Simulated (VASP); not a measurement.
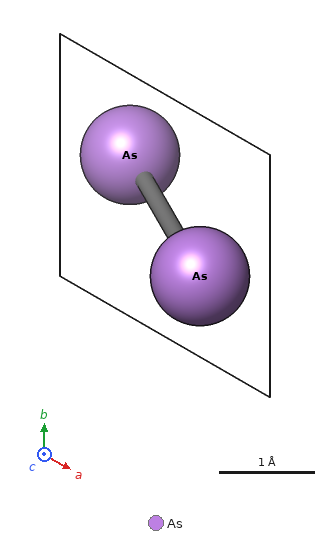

Figure 1. The starting structure (ball-and-stick view of the cell of the calculation, along the c axis).

# As: geometry relaxation (part 1 of 2)

The run: geometry relaxation of As (P6₃/mmc, 2 atoms in the cell). Method and program: Kohn-Sham DFT of a periodic cell, PBE, VASP PAW PBE potentials, recommended, no spin polarisation (VASP 6.6.1).

The structure was built on a prototype by a generator; it need not be a known phase. It belongs to a series of runs on one base structure; here: hcp relaxed under pressure, PAW files.

## INCAR
```
SYSTEM = As
ALGO     = Fast           ! electronic algorithm
EDIFF    = 1E-7           ! SCF threshold, eV
EDIFFG   = -0.005         ! ionic threshold
ENCUT    = 600            ! plane-wave cutoff, eV
GGA      = PE             ! functional
IBRION   = 2              ! ionic algorithm
ISIF     = 3              ! what is computed and relaxed
ISMEAR   = -1             ! smearing method
LASPH    = .TRUE.         ! aspherical terms in the spheres
LCHARG   = .FALSE.        ! write CHGCAR
LREAL    = .FALSE.        ! projectors in reciprocal space
LWAVE    = .FALSE.        ! write WAVECAR
NELM     = 100            ! most SCF steps
NSW      = 60             ! ionic steps
PREC     = Accurate       ! precision mode
PSTRESS  = 1200.0       
SIGMA    = 0.05           ! smearing width, eV
```

## KPOINTS
```
k-points
0
G
  17 17 9
  0 0 0
```

## POSCAR
```
As
1.0
    2.5519246163      0.0000000000      0.0000000000
   -1.2759623082      2.2100315463      0.0000000000
    0.0000000000      0.0000000000      4.1341178784
As
2
Direct
    0.3333333333      0.6666666667      0.2500000000
    0.6666666667      0.3333333333      0.7500000000
```

Launched with:
```bash
cat potpaw_PBE.64/As/POTCAR > POTCAR
mpirun -np 1 vasp_std > vasp.out
```

## OSZICAR
```
N       E                     dE             d eps       ncg     rms          rms(c)
DAV:   1     0.363702535581E+02    0.36370E+02   -0.54130E+03  2970   0.113E+03
DAV:   2    -0.367041941625E+01   -0.40041E+02   -0.38846E+02  4317   0.142E+02
DAV:   3    -0.475968421186E+01   -0.10893E+01   -0.10711E+01  3620   0.264E+01
DAV:   4    -0.476380667921E+01   -0.41225E-02   -0.41158E-02  3645   0.141E+00
DAV:   5    -0.476381131784E+01   -0.46386E-05   -0.46392E-05  3472   0.387E-02    0.703E+00
RMM:   6    -0.471919855934E+01    0.44613E-01   -0.14251E-03  2970   0.423E-01    0.422E+00
RMM:   7    -0.469427936019E+01    0.24919E-01   -0.34838E-03  2970   0.674E-01    0.524E-02
RMM:   8    -0.469427473665E+01    0.46235E-05   -0.83645E-05  2970   0.965E-02    0.225E-02
RMM:   9    -0.469427295637E+01    0.17803E-05   -0.14406E-05  2970   0.303E-02    0.614E-03
RMM:  10    -0.469427409256E+01   -0.11362E-05   -0.10936E-06  2830   0.793E-03    0.325E-03
RMM:  11    -0.469427369813E+01    0.39443E-06   -0.14382E-07  2175   0.273E-03    0.103E-03
RMM:  12    -0.469427384890E+01   -0.15077E-06   -0.19162E-08  1402   0.678E-04    0.175E-04
RMM:  13    -0.469427388208E+01   -0.33177E-07   -0.30175E-09  1149   0.484E-04
   1 F= 0.12768766E+02 E0= 0.12773009E+02  d E =0.127688E+02
       N       E                     dE             d eps       ncg     rms          rms(c)
DAV:   1    -0.471085467624E+01   -0.16581E-01   -0.70992E-01  3462   0.537E+00    0.494E-01
RMM:   2    -0.470639628014E+01    0.44584E-02   -0.13230E-02  2970   0.991E-01    0.272E-01
RMM:   3    -0.470389637738E+01    0.24999E-02   -0.35505E-03  2970   0.449E-01    0.179E-02
RMM:   4    -0.470391088224E+01   -0.14505E-04   -0.12528E-04  2970   0.111E-01    0.141E-02
RMM:   5    -0.470391248747E+01   -0.16052E-05   -0.82228E-06  2970   0.252E-02    0.370E-03
RMM:   6    -0.470391260834E+01   -0.12087E-06   -0.76325E-07  2396   0.575E-03    0.500E-04
RMM:   7    -0.470391262668E+01   -0.18348E-07   -0.11110E-07  2107   0.150E-03
   2 F= 0.12760652E+02 E0= 0.12764133E+02  d E =-.811327E-02
       N       E                     dE             d eps       ncg     rms          rms(c)
DAV:   1    -0.470644051050E+01   -0.25279E-02   -0.43995E-02  3439   0.131E+00    0.121E-01
RMM:   2    -0.470617143143E+01    0.26908E-03   -0.74917E-04  2970   0.239E-01    0.663E-02
RMM:   3    -0.470602436313E+01    0.14707E-03   -0.20760E-04  2970   0.109E-01    0.445E-03
RMM:   4    -0.470602522935E+01   -0.86622E-06   -0.71502E-06  2970   0.268E-02    0.350E-03
RMM:   5    -0.470602534353E+01   -0.11419E-06   -0.43975E-07  2439   0.602E-03    0.827E-04
RMM:   6    -0.470602534975E+01   -0.62181E-08   -0.38672E-08  2035   0.134E-03
   3 F= 0.12759080E+02 E0= 0.12762252E+02  d E =-.968528E-02
       N       E                     dE             d eps       ncg     rms          rms(c)
DAV:   1    -0.470616657651E+01   -0.14123E-03   -0.31693E-03  3505   0.354E-01    0.334E-02
RMM:   2    -0.470614489056E+01    0.21686E-04   -0.55082E-05  2970   0.647E-02    0.183E-02
RMM:   3    -0.470613325120E+01    0.11639E-04   -0.16208E-05  2970   0.302E-02    0.116E-03
RMM:   4    -0.470613332179E+01   -0.70587E-07   -0.55405E-07  2800   0.747E-03
   4 F= 0.12759014E+02 E0= 0.12762147E+02  d E =-.975178E-02
```

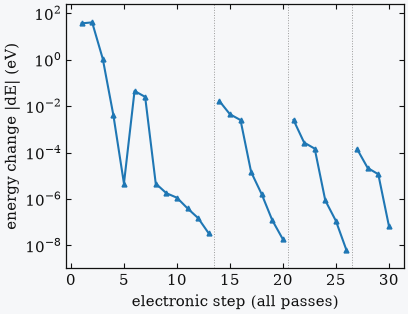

Figure 2. Convergence of the self-consistent field: energy change |dE| against the electronic step. Each stretch between dotted lines is the SCF of one geometry step of a relaxation. The 4 ionic steps take 4 to 13 electronic steps each. The density is held fixed in the first few steps, and dE rises again when its update begins.

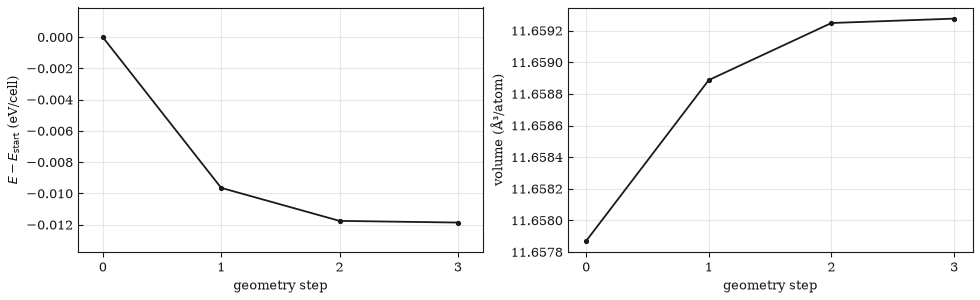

Figure 3. Progress of the relaxation, step by step (steps are counted from 0).

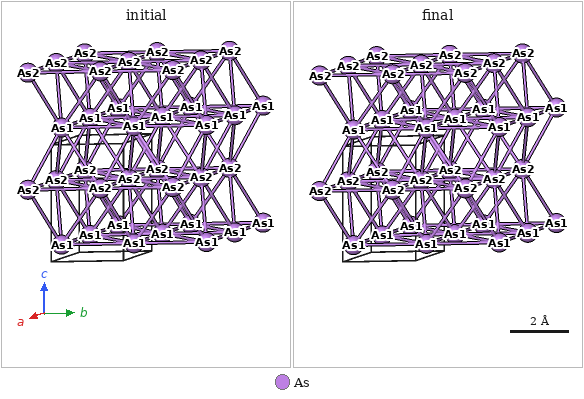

Figure 4. Before (left) and after (right) the relaxation, at one scale (ball-and-stick view of the cell of the calculation, repeated 3 × 3 × 2, seen slightly off an axis). After 3 geometry steps the energy has fallen by 11.9 meV per cell of the calculation. All forces vanish by symmetry, so only the cell relaxes. The atoms keep their places relative to the cell (all moves are under 0.005 Å). The drawn cell changes at constant volume: a = b 2.552 → 2.569 Å (+0.7 %), c 4.134 → 4.080 Å (−1.3 %). Among the contacts that change: As1–As1 2.552 → 2.569 Å, As1–As2 2.538 → 2.522 Å. The space group stays P6_3/mmc (No. 194). (Atoms are counted from 1 in the order of the input.)

## Parts of OUTCAR
```
SYSTEM = As
   EDIFF = 1E-7
   EDIFFG = -0.005
   ENCUT = 600
   GGA = PE
   IBRION = 2
   ISIF = 3
   ISMEAR = -1
   LASPH = .TRUE.
   LREAL = .FALSE.
   NELM = 100
   NSW = 60
   PREC = Accurate
   PSTRESS = 1200.0

 ion  position               nearest neighbor table
   1  0.333  0.667  0.250-   2 2.54   2 2.54   2 2.54   2 2.54   2 2.54   2 2.54
   2  0.667  0.333  0.750-   1 2.54   1 2.54   1 2.54   1 2.54   1 2.54   1 2.54

  LATTYP: Found a hexagonal cell.
 ALAT       =     2.5519246163
 C/A-ratio  =     1.6200000000

  Lattice vectors:

 A1 = (   2.5519246163,   0.0000000000,   0.0000000000)
 A2 = (  -1.2759623082,   2.2100315463,   0.0000000000)
 A3 = (   0.0000000000,   0.0000000000,   4.1341178784)

Analysis of symmetry for initial positions (statically):
=====================================================================
 Subroutine PRICEL returns:
 Original cell was already a primitive cell.

 Routine SETGRP: Setting up the symmetry group for a
 hexagonal supercell.

 Subroutine GETGRP returns: Found 24 space group operations
 (whereof 12 operations were pure point group operations)
 out of a pool of 24 trial point group operations.

The static configuration has the point symmetry D_3d.
 The point group associated with its full space group is D_6h.

Analysis of symmetry for dynamics (positions and initial velocities):
=====================================================================
 Subroutine PRICEL returns:
 Original cell was already a primitive cell.

 Routine SETGRP: Setting up the symmetry group for a
 hexagonal supercell.

 Subroutine GETGRP returns: Found 24 space group operations
 (whereof 12 operations were pure point group operations)
 out of a pool of 24 trial point group operations.

The dynamic configuration has the point symmetry D_3d.
 The point group associated with its full space group is D_6h.

 Subroutine INISYM returns: Found 24 space group operations
 (whereof 12 operations are pure point group operations),
 and found     1 'primitive' translations

----------------------------------------------------------------------------------------

                                     Primitive cell

  volume of cell :      23.3157

  direct lattice vectors                    reciprocal lattice vectors
     2.551924616  0.000000000  0.000000000     0.391861105  0.226241114  0.000000000
    -1.275962308  2.210031546  0.000000000     0.000000000  0.452482229  0.000000000
     0.000000000  0.000000000  4.134117878     0.000000000  0.000000000  0.241889571

  length of vectors
     2.551924616  2.551924616  4.134117878     0.452482229  0.452482229  0.241889571

  position of ions in fractional coordinates (direct lattice)
     0.333333333  0.666666667  0.250000000
     0.666666667  0.333333333  0.750000000

  ion indices of the primitive-cell ions
   primitive index   ion index
                 1           1
                 2           2

----------------------------------------------------------------------------------------

 KPOINTS: k-points

Automatic generation of k-mesh.
 Grid dimensions read from file:
 generate k-points for:   17   17    9

 Generating k-lattice:

  Cartesian coordinates                     Fractional coordinates (reciprocal lattice)
     0.023050653  0.013308301  0.000000000     0.058823529  0.000000000  0.000000000
     0.000000000  0.026616602  0.000000000     0.000000000  0.058823529  0.000000000
     0.000000000  0.000000000  0.026876619     0.000000000  0.000000000  0.111111111

  Length of vectors
     0.026616602  0.026616602  0.026876619

  Shift w.r.t. Gamma in fractional coordinates (k-lattice)
     0.000000000  0.000000000  0.000000000

 Subroutine IBZKPT returns following result:
 ===========================================

 Found    165 irreducible k-points:

 Following reciprocal coordinates:
            Coordinates               Weight
  0.000000  0.000000  0.000000      1.000000
  0.058824 -0.000000  0.000000      6.000000
  0.117647 -0.000000  0.000000      6.000000
  0.176471  0.000000  0.000000      6.000000
  0.235294 -0.000000  0.000000      6.000000
  0.294118  0.000000  0.000000      6.000000
  0.352941 -0.000000  0.000000      6.000000
  0.411765 -0.000000  0.000000      6.000000
  0.470588 -0.000000  0.000000      6.000000
  0.058824  0.058824  0.000000      6.000000
  0.117647  0.058824  0.000000     12.000000
  0.176471  0.058824  0.000000     12.000000
  0.235294  0.058824  0.000000     12.000000
  0.294118  0.058824  0.000000     12.000000
  0.352941  0.058824  0.000000     12.000000
  0.411765  0.058824  0.000000     12.000000
  0.470588  0.058824  0.000000      6.000000
  0.117647  0.117647  0.000000      6.000000
  0.176471  0.117647  0.000000     12.000000
  0.235294  0.117647  0.000000     12.000000
  0.294118  0.117647  0.000000     12.000000
  0.352941  0.117647  0.000000     12.000000
  0.411765  0.117647  0.000000     12.000000
  0.176471  0.176471  0.000000      6.000000
 [... further k-points ...]
   k-points           NKPTS =    165   k-points in BZ     NKDIM =    165   number of bands    NBANDS=      9
   number of dos      NEDOS =    301   number of ions     NIONS =      2
   total plane-waves  NPLWV =  14400
   dimension x,y,z NGX =    20 NGY =   20 NGZ =   36
   dimension x,y,z NGXF=    40 NGYF=   40 NGZF=   72
   ions per type =               2
   NGX,Y,Z   is equivalent  to a cutoff of  13.03, 13.03, 14.48 a.u.
   NGXF,Y,Z  is equivalent  to a cutoff of  26.06, 26.06, 28.95 a.u.
 SYSTEM =  As
   PREC   = accura    normal or accurate (medium, high low for compatibility)
   ISTART =      0    job   : 0-new  1-cont  2-samecut
   ICHARG =      2    charge: 1-file 2-atom 10-const
   ISPIN  =      1    spin polarized calculation?
   LNONCOLLINEAR =      F non collinear calculations
   LSORBIT =      F    spin-orbit coupling
   LASPH  =      T    aspherical Exc in radial PAW
   ENCUT  =  600.0 eV  44.10 Ry    6.64 a.u.   5.10  5.10  8.26*2*pi/ulx,y,z
   NELM   =    100;   NELMIN=  2; NELMDL= -5     # of ELM steps
   EDIFF  = 0.1E-06   stopping-criterion for ELM
   LREAL  =      F    real-space projection
   EDIFFG = -.5E-02   stopping-criterion for IOM
   NSW    =     60    number of steps for IOM
   IBRION =      2    ionic relax: 0-MD 1-quasi-New 2-CG
   NFREE  =      1    steps in history (QN), initial steepest desc. (CG)
   ISIF   =      3    stress and relaxation
   ISYM   =      2    0-nonsym 1-usesym 2-fastsym
   POTIM  = 0.5000    time-step for ionic-motion
   TEBEG  =    0.0;   TEEND  =   0.0 temperature during run
   PSTRESS= 1200.0 pullay stress
   NELECT =      10.0000    total number of electrons
   NUPDOWN=      -1.0000    fix difference up-down
   EMIN   =  10.00;   EMAX   =-10.00  energy-range for DOS
   EFERMI =   0.00;   METHOD = LEGACY
   ISMEAR =    -1;   SIGMA  =   0.05  broadening in eV -4-tet -1-fermi 0-gaus
   EFERMI_NEDOS =   21; number of points for ismear=-14 and -15
   IALGO  =     68    algorithm
   IMIX   =      4    mixing-type and parameters
     AMIX     =   0.40;   BMIX     =  1.00
     AMIX_MAG =   1.60;   BMIX_MAG =  1.00
  volume/ion in A,a.u.               =      11.66        78.67
  Fermi-wavevector in a.u.,A,eV,Ry     =   1.234597  2.333049 20.738394  1.524229
  Thomas-Fermi vector in A             =   2.369280
   LORBIT       =      0    0 simple, 1 ext, 2 COOP (PROOUT), +10 PAW based schemes
   GGA     = PE    functional components
   LHFCALC =     F    Hartree Fock is set to
   AEXX    =    0.0000 exact exchange contribution
   IVDW    =     0    specifies the selected vdW correction
   LEPSILON=     F    determine dielectric tensor
   LRPA    =     F    only Hartree local field effects (RPA)
 conjugate gradient relaxation of ions
 non-spin polarized calculation
 RMM-DIIS sequential band-by-band and
  energy-cutoff  :      600.00
  volume of cell :       23.32
 maximum number of plane-waves:       789
   NGX = 11   NGY = 11   NGZ = 17

--------------------------------------- Ionic step        1  -------------------------------------------

 number of electron      10.0000000 magnetization
```

Time and hardware: the PBE cell relaxation behind this (2 atoms in its input) needed 56 s of wall time on one MPI rank of Intel Xeon Platinum 8488C (Sapphire Rapids). The host was shared with other jobs.
